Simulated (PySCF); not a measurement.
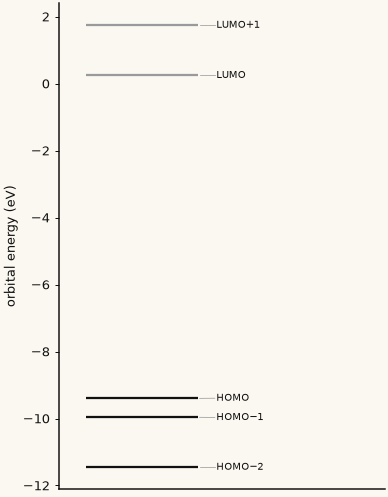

Kohn-Sham orbital energies near the frontier, ωB97X-D/def2-SVPD in PySCF 2.14.0, at a GFN2-xTB geometry (no frequency check), isolated molecule; empty levels in grey, levels within 0.03 eV side by side.

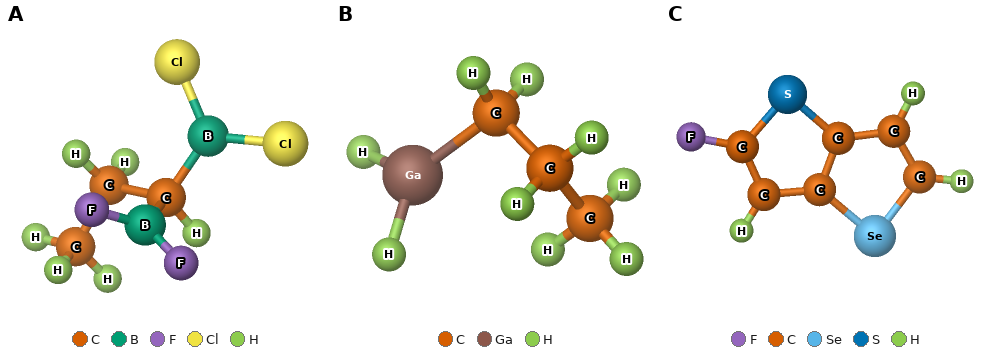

Which molecule has this level scheme? The candidates are drawn in the second picture.

Structure B, C₃H₉Ga, SMILES CC[CH2][GaH2], singlet. HOMO −9.40 eV, LUMO 0.25 eV, separation 9.64 eV.

Note: the tight-binding geometry is rougher than a DFT one and adds to the error; one conformer of a flexible molecule; empty levels above zero depend strongly on the basis.

Time and hardware: 3 timed runs behind this (TDDFT wB97X-D/def2-SVPD; inputs of 12 to 15 atoms) took 20 to 67 s of wall time each, on one thread (processor not recorded).
